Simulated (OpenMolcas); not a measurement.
# CH4MgO (MgMe(OH)), run twice

Wanted: the charge distribution of CH4MgO (MgMe(OH)), M06/6-31G (PCM water).

The calculation is run with OpenMolcas 26.06.

5 further runs of the same task are left out: 5 set aside as unsound or not needed.

### 1 The structure to begin with

CH4MgO has 7 atoms, charge 0, and is taken as a singlet. As SMILES, `[CH3][Mg][OH]`. Geometry: a GFN2-xTB relaxation, a rough one for these elements and not checked as a minimum.

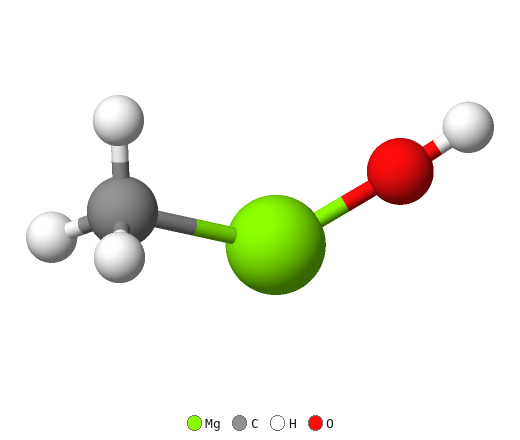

The structure, seen from a chosen angle (magnesium green, carbon grey, hydrogen white, oxygen red).

### 2 Try one

Contents of coord.xyz:

```xyz
7

Mg    -0.631570     0.315190    -0.766610
C     -0.119410     0.091970     1.224780
H      0.955530    -0.028010     1.277280
H     -0.604080    -0.790690     1.624220
H     -0.422580     0.965470     1.789360
O      0.168850    -0.141090    -2.189090
H      0.653260    -0.412820    -2.959940
```

Contents of calc.inp:

```
>>> EXPORT MOLCAS_PRINT=2

&GATEWAY
 Coord
 coord.xyz
 Basis
 6-31G
 Group
 NoSym
 RF-Input
 PCM-Model
 Solvent=water
 End of RF-Input

&SEWARD

&SCF
 KSDFT
 B2PLYP
 PrOrbitals
 1 1

&LOCALISATION
 Pipek-Mezey
```

The run is started by

```console
$ export MOLCAS_MEM=1860
$ pymolcas calc.inp > calc.log
```

The program printed:

```text
--- Start Module: gateway ---

                                              &GATEWAY

                       available to each process: 1.9 GB of memory, 1 thread

++    Symmetry information:
      ---------------------

                    Character Table for C1

                             E
                    a        1  x, y, xy, Rz, z, xz, Ry, yz, Rx, I
--

++    Basis set information:
      ----------------------

      Basis set label: MG.6-31G.........

      Electronic valence basis set:
      ------------------
      Associated Effective Charge  12.000000 au
      Associated Actual Charge     12.000000 au
      Nuclear Model: Point charge

      Shell  nPrim  nBasis  Cartesian Spherical Contaminant
         s      16       4        X
         p      10       3        X

      Basis set label: C.6-31G.........

      Electronic valence basis set:
      ------------------
      Associated Effective Charge   6.000000 au
      Associated Actual Charge      6.000000 au
      Nuclear Model: Point charge

      Shell  nPrim  nBasis  Cartesian Spherical Contaminant
         s      10       3        X
         p       4       2        X

      Basis set label: H.6-31G.........

[... 98 lines left out ...]
                       available to each process: 1.9 GB of memory, 1 thread

               SEWARD will generate:
                  Multipole Moment integrals up to order  2
                  Kinetic Energy integrals
                  Nuclear Attraction integrals (point charge)
                  One-Electron Hamiltonian integrals
                  Velocity integrals
                  Reaction Field integrals (PCM)
                  Orbital angular momentum around ( -0.4485   0.2071  -1.2470 )
                  Velocity quadrupole around ( -0.4485   0.2071  -1.2470 )
                  Two-Electron Repulsion integrals

                   Integrals are discarded if absolute value <: 1.00E-14
                   Integral cutoff threshold is set to       <: 1.00E-16

            Nuclear Potential Energy             83.94206116 au

      Basis set specifications :
      Symmetry species         a
      Basis functions           39

--- Stop Module: seward /rc=_RC_ALL_IS_WELL_ ---

--- Start Module: scf ---

                                                &SCF

                       available to each process: 1.9 GB of memory, 1 thread

 ###############################################################################
 ###     Minimized-density-differences option turned off!                    ###
 ###############################################################################
 ###############################################################################
 ###    ERROR:  Find_Functional: Undefined functional type!                  ###
 ###############################################################################
          Functional=B2PLYP
--- Stop Module: scf /rc=_RC_INPUT_ERROR_ ---

.####################.
.# User input error #.
.####################.

    Timing: Wall=1.08 User=0.75 System=0.32
```

Run time: 1.3 s. Hardware: 1 thread of Arm Neoverse V1, shared host; peak memory 0.37 GiB.

### 3 Diagnosis

The job stopped with an error part of the way.

The telling line is `ERROR:  Find_Functional: Undefined functional type`. Cause: functional not served. To mend it: functional M06 in place of B2PLYP (as a bare word).

### 4 Try two

coord.xyz is that of step 2.

Contents of calc.input:

```
>>> EXPORT MOLCAS_PRINT=2

&GATEWAY
 Coord=coord.xyz
 Basis=6-31G
 Group=NoSym
 RF-Input
 PCM-Model
 Solvent=water
 End of RF-Input

&SEWARD

&SCF
 KSDFT=M06
 PrOrbitals=1 1

&LOCALISATION
 Pipek-Mezey
```

The run is started by

```console
$ export MOLCAS_MEM=1860
$ pymolcas calc.input > calc.log
```

The program printed:

```text
--- Start Module: gateway ---
[...]
--- Stop Module: gateway /rc=_RC_ALL_IS_WELL_ ---
[...]
      Basis functions           39
[...]
--- Start Module: scf ---
[...]
       Convergence after  10 Iterations
[...]
::    Total KS-DFT energy                            -315.7513467562
[...]
      Total spin, S                                     0.0000000000
[...]
      Total electronic charge=   30.000000
      Total            charge=   -0.000000
[...]
      Dipole Moment (debye):
      Origin of the operator (angstrom)=   -0.2373    0.1096   -0.6599
                   X= -3.3108E+00               Y=  1.7091E+00               Z= -1.7407E+00           Total=  4.1124E+00
      Quadrupole Moment (debye*angstrom):
[...]
--- Stop Module: scf /rc=_RC_ALL_IS_WELL_ ---
[...]
--- Start Module: localisation ---
[...]
--- Stop Module: localisation /rc=_RC_ALL_IS_WELL_ ---
[...]
```

Run time: 5.4 s. Hardware: 1 thread of Arm Neoverse V1, shared host; peak memory 0.37 GiB.

Atomic charges (e):

| atom | Mulliken |
| --- | --- |
| Mg1 | +1.282 |
| C2 | -0.959 |
| H3 | +0.134 |
| H4 | +0.134 |
| H5 | +0.133 |
| O6 | -1.115 |
| H7 | +0.392 |

### 5 Results

Level: M06/6-31G (PCM water).

```
     quantity          value
 total energy  -315.75135 Eh
dipole moment         4.11 D
  HOMO energy       -5.75 eV
  LUMO energy        0.57 eV
HOMO–LUMO gap        6.31 eV
```
